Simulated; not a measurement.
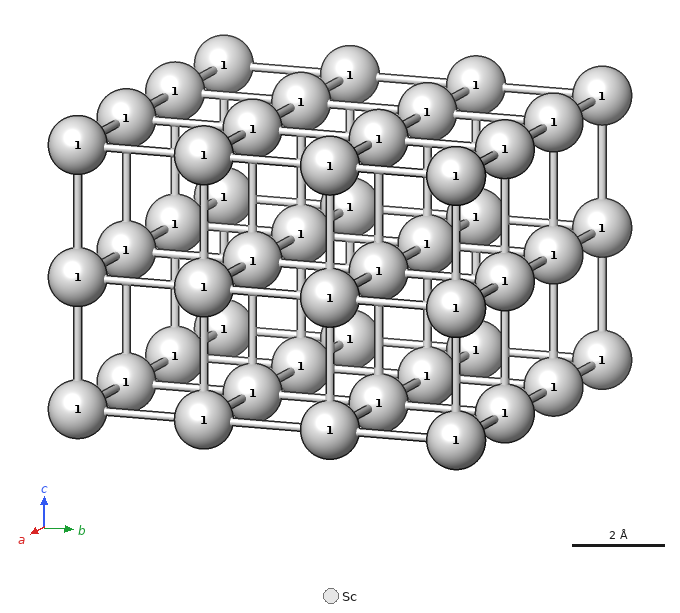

Figure 1. The structure as given in the input (ball-and-stick view of the cell of the calculation, repeated 3 × 3 × 2, seen slightly off an axis; atoms are numbered from 1 in the order of the input).

# Band-structure calculation of Sc

System: Sc (Pm-3m, 1 atom in the cell).
Method: DFT, PBE, all-electron PAW with datasets made for the crystal, scalar-relativistic, no spin polarisation.

It belongs to a series of runs on one base structure; here: datasets made for the crystal in place of LAPW. Figures and captions count atoms from 1; the log counts them from 0 in places.

Log
```
hamiltonian.pseudopotentials.datasets: crystal makes datasets for this crystal and solves the spheres of its atoms anew in each pass: cutoff 220.0 eV, the density's 880.0 eV; recipe 512ffb35fedc.33, for an error of 0.50 meV an atom under PBE, 0.5 meV for the cell; an energy difference from a run of another recipe may be off by several times the error for the cell, under r2SCAN by more, where some 0.1 meV an atom stays at smaller errors; Sc in spheres of 1.376 Å, 11 of its electrons in bands
band count auto-derived: 11 (N_el = 11.0; filled up to band 6; 10 by the electrons, moments and atoms)
Engine: dft, aarch64-unknown-linux-gnu
Pseudopotentials: kind: all_electron
Pseudopotential: Sc, paw, valence charge 11, recommended cutoff 220 eV (normal), crystal/all_electron/pbe/scalar/gaussian/Sc, Koelling and Harmon's equation, gaussian nucleus
Functional definition: PBE
  parameter kappa = 0.804
  parameter beta = 0.06672455060314922
  exchange = pbe_x(kappa = kappa, mu = beta*pi^2/3)
  correlation = pbe_c(beta = beta)
Crystal: 1 atoms, lattice volume = 26.157 Å³
Basis set: ecut = 220 eV, 179 PW (Γ), exchange–correlation on 30×30×30 points (8 copies of the dense FFT grid, shifted against one another)
Bands: 11, of which v1, the nominal top of the filled ones, is band 6 counted from 1 (5 counted from 0)
Symmetry: 48 space group operations
Space group: Pm-3m (ITA 221), of the structure as read, at distance tolerance 3.0e-5 Å
k-points: 84 of 1728
Non-local potential: Sc, projectors of the file, l = 0: 2, l = 1: 2, l = 2: 2
PAW form: soft (Blöchl's): semilocal exchange-correlation on the pseudo side does not see the compensation charge
PAW one-centre angular grid: Sc, 590 points (default); XC on its mesh's 1957 points in the sphere
Initial density: superposition of atomic densities (neutral atoms: chi_scale 0, normalization atom)
Initial wavefunctions: pseudopotential atomic-orbital guess
Functional: x = pbe(κ = 0.804, μ = 0.2195149727645171), c = pbe(β = 0.06672455060314922)
iter 1 solved again at ethr=6.53e-4 eV; its pass at ethr=1.00e-1 eV (dr2=7.19e-2 eV) is discarded
SCF iter   1: F=—  HF=-20794.810165 eV  |F-HF|=—  |Δ(HF+E_count)|=         —  Δρ=1.24e-2  dr2=7.47e-2  ethr=6.53e-4  ⟨swp⟩=3.6  Hψ=5341  notcnv=0
preconditioner: auto → none  [metal: Δε(μ)=0.004 eV  Ē_g=4.612 eV  σ=0.050 eV  W_gap=0.02  n_scr=6 (ndim 8)  ℏωp=12.6 eV  f_vac=0.000  D(μ)=3.23/eV (n_scr^D=32)  sad-step TF]
SCF iter   2: F=—  HF=-20794.790405 eV  |F-HF|=—  |Δ(HF+E_count)|=   1.98e-2  Δρ=7.05e-3  dr2=2.09e-2  ethr=6.53e-4  ⟨swp⟩=3.0  Hψ=2100  notcnv=0
iter 3 solved again at ethr=3.11e-6 eV; its pass at ethr=1.90e-4 eV (dr2=3.42e-4 eV) is discarded
SCF iter   3: F=—  HF=-20794.796193 eV  |F-HF|=—  |Δ(HF+E_count)|=   5.79e-3  Δρ=1.28e-3  dr2=3.36e-4  ethr=3.11e-6  ⟨swp⟩=2.8  Hψ=4408  notcnv=0
SCF iter   4: F=—  HF=-20794.797318 eV  |F-HF|=—  |Δ(HF+E_count)|=   1.12e-3  Δρ=1.14e-3  dr2=3.07e-4  ethr=3.06e-6  ⟨swp⟩=3.8  Hψ=2209  notcnv=0
SCF iter   5: F=—  HF=-20794.797521 eV  |F-HF|=—  |Δ(HF+E_count)|=   2.03e-4  Δρ=5.70e-4  dr2=1.12e-4  ethr=2.79e-6  ⟨swp⟩=3.5  Hψ=1823  notcnv=0
SCF iter   6: F=—  HF=-20794.797484 eV  |F-HF|=—  |Δ(HF+E_count)|=   3.65e-5  Δρ=2.80e-4  dr2=2.63e-5  ethr=1.02e-6  ⟨swp⟩=3.8  Hψ=2039  notcnv=0
SCF iter   7: F=—  HF=-20794.797476 eV  |F-HF|=—  |Δ(HF+E_count)|=   8.75e-6  Δρ=9.48e-5  dr2=3.09e-6  ethr=2.39e-7  ⟨swp⟩=2.9  Hψ=1574  notcnv=0
SCF iter   8: F=—  HF=-20794.797474 eV  |F-HF|=—  |Δ(HF+E_count)|=   1.22e-6  Δρ=1.47e-5  dr2=6.59e-8  ethr=2.81e-8  ⟨swp⟩=3.3  Hψ=1698  notcnv=0
SCF iter   9: F=—  HF=-20794.797474 eV  |F-HF|=—  |Δ(HF+E_count)|=   2.33e-8  Δρ=6.38e-7  dr2=1.12e-10  ethr=5.99e-10  ⟨swp⟩=3.6  Hψ=1946  notcnv=0
SCF iter  10: F=-20794.797477 eV  HF=-20794.797477 eV  |F-HF|=1.34e-8  |Δ(HF+E_count)|=   2.24e-6  Δρ=7.33e-6  dr2=2.56e-9  ethr=1.02e-12  ⟨swp⟩=5.0  Hψ=2659  notcnv=0
SCF 1 converged in 10 iterations: F = -20794.797478 eV  dr2 = 2.56e-9
  Residual-converged pass: ⟨swp⟩=2.6  Hψ=1111  notcnv=0  max |occ|·‖R‖ = 3.6e-6 eV (tolerance 3.7e-6 eV)  dr2=2.56e-9  dr2_onsite=2.79e-8  max |Δocc| = 4.1e-11
  greatest PAW one-centre occupation: 0.993 electrons in one spin orbital (limit 2), on the Sc atom at site 0 (counted from 0), in its partial waves of l = 0
```

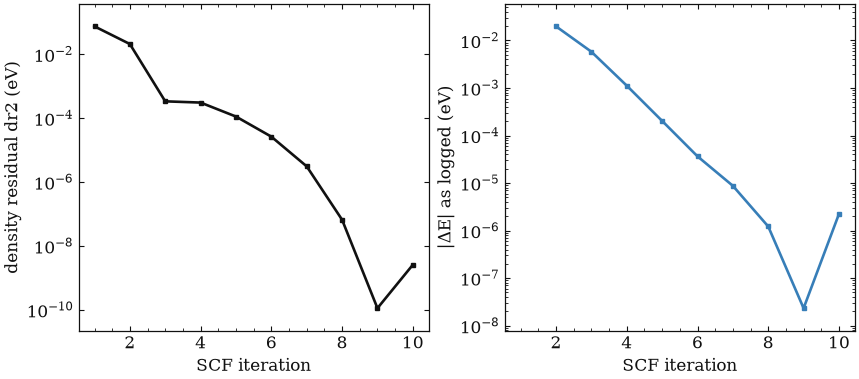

Figure 2. Convergence of the self-consistent field: density residual dr2 and size of the energy change against the SCF iteration. The residual comes down, with one marked jump up, by a factor of about 25, at step 10.

```
NSCF: frozen V_eff on 57 k-points
SCF converged after 10 iterations
Free energy (F): -20794.797478 eV
Harris-Foulkes:  -20794.797478 eV  (|F-HF|=1.34e-8)
Internal energy: -20794.771101 eV  (E = F + TS)
E sigma→0 (E₀):  -20794.784289 eV
Entropy (-TS):   -0.026376 eV (-26.376 meV/atom)
Past the cutoff: the bands carry plane waves up to 1.75 times it, of which those up to 1.5 times it add -0.000418 eV an atom, each by itself; the spheres take 0.000311 eV an atom off the energy for waves past 1.75 times it
By the cutoff:   a pressure is off by up to 0.006 GPa (1.2 times the spheres' own share and the shells' term, over an atom's volume, and 0.004 GPa: a bound that held against runs at twice the plane waves)
Past the cutoffs: a stress includes 0.0007 GPa for waves and charges beyond them, in addition to the slope of what the spheres take
In the spheres:  the bands' charges fall short by 1.1e-7 e at most (sound up to 1e-3)
Fermi energy:    9.010561 eV
--- Per-component energies (eV) ---
  E_band       = -173.822134
  E_kinetic    = 93.146984
  E_local      = -634.062411  (includes V_loc(G=0)·N_el)
  E_nonlocal   = -12.162235
  E_hartree    = 311.940241
  E_xc         = -40.644890
  E_vxc        = -52.858798  (∫ρ·V_xc dr)
  E_paw        = -21121.119310  (= ΣΔE_a)
  E_vpaw       = -1632.580089  (= ΣTr[D̂ρ^β])
  E_ewald      = -832.683957
  E_smearing   = -0.026376  (= −TS)
  E_closure    = 1440.814477  (closes the sum)
  Σ components = -20794.797478   (vs F -20794.797478, Δ=0.00e0)
  The terms above E_closure are by the made datasets' own strengths, without shells solved beside the bands.
--- Forces (eV/Å), atoms counted from 1 ---
  atom   1  Sc     0.00000000     0.00000000     0.00000000
  max |Σ_I F_I| component: 3.08e-33 eV/Å
--- Stress (GPa, compression-positive) ---
       -0.003182      -0.000000       0.000000
       -0.000000      -0.003182       0.000000
        0.000000       0.000000      -0.003182
  P = ⅓ Tr σ = -0.0032 GPa (-0.032 kbar)
--- PAW observables at the nuclei: V_zz in 10²¹ V/m², potentials from the cell's mean, atoms counted from 1 ---
  atom   1  Sc V_zz =    -0.000000   η = 0.0000   by run symmetry: forbidden
            electrostatic potential = -2367.446800 V   contact ρ = 48607.776939 e/Å³
--- Band table (eV; the first three rows and the last of 84) ---
  k-point 0: bands = ["-40.6941", "-19.0650", "-19.0650", "-19.0650", "4.0077", "8.5150", "8.5150", "12.7457", "12.7457"]
  k-point 1: bands = ["-40.6899", "-19.1005", "-19.0620", "-19.0620", "4.1479", "8.5515", "8.5995", "12.6187", "12.6187"]
  k-point 2: bands = ["-40.6786", "-19.1965", "-19.0538", "-19.0538", "4.5533", "8.6535", "8.8187", "12.2962", "12.2962"]
  k-point 83: bands = ["-40.5143", "-19.4395", "-19.4395", "-19.4395", "8.5519", "8.5519", "8.5519", "13.7145", "13.7145"]
```

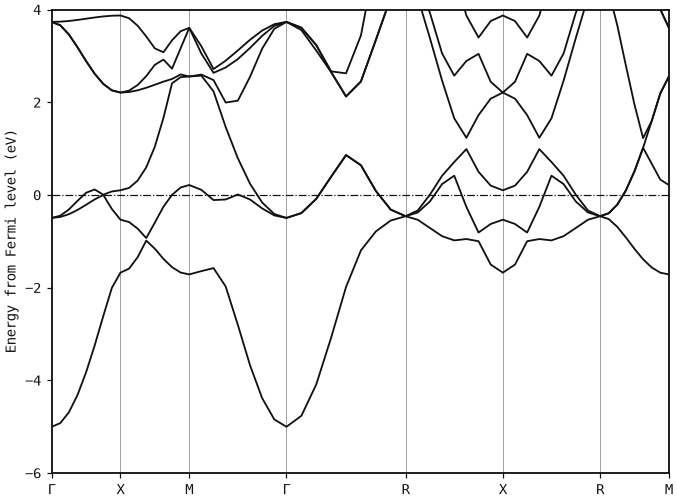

Figure 3. Band structure along Γ–X–M–Γ–R–X–R–M, with energies from the Fermi level. Bands cross the Fermi level: a metal at this level of theory.

The run was set up as follows.

The input
```yaml
crystal:
  lattice:
    - [2.9684644294, 0.0, 0.0]
    - [0.0, 2.9684644294, 0.0]
    - [0.0, 0.0, 2.9684644294]
  atoms:
    - { symbol: Sc, position: [0.0, 0.0, 0.0] }
kpoints:
  mp_grid: { grid: [12, 12, 12] }
  band_path:
    path:
      - [0.0, 0.0, 0.0]
      - [0.0, 0.5, 0.0]
      - [0.5, 0.5, 0.0]
      - [0.0, 0.0, 0.0]
      - [0.5, 0.5, 0.5]
      - [0.0, 0.5, 0.0]
      - [0.5, 0.5, 0.5]
      - [0.5, 0.5, 0.0]
    npoints: 8
scf:
  occupations: { method: fermi_dirac, width: 0.05 }
hamiltonian:
  xc: pbe
  pseudopotentials: { kind: all_electron, datasets: crystal }
output:
  forces: true
  stress: true
  eigenvalues: true
  efg: { contact_densities: true }
```

Launched with:
```bash
dft run input.yaml --threads 1 --pin off --max-ram 2048MiB --backend cpu --events-out ev --progress --plain --runs-dir out
```

Summary

```json
{"quantity": "outcome", "value": "converged"}
{"quantity": "space group (tolerance 0.01 Å)", "value": "Pm-3m (221)"}
{"quantity": "electrons in bands (core shells apart)", "value": "11"}
{"quantity": "free energy", "value": "−20794.7975 eV"}
{"quantity": "Fermi energy", "value": "9.011 eV"}
{"quantity": "pressure", "value": "0.00 GPa"}
{"quantity": "field gradient V_zz (10²¹ V/m²)", "value": "zero at all sites"}
{"quantity": "electronic character", "value": "metal"}
{"quantity": "largest force (length of the vector)", "value": "under 0.001 eV/Å"}
{"quantity": "hardware", "value": "1 thread of Arm Neoverse V2, 24 GiB of memory available, shared host"}
{"quantity": "wall time", "value": "5 s"}
{"quantity": "peak memory", "value": "0.29 GiB"}
```
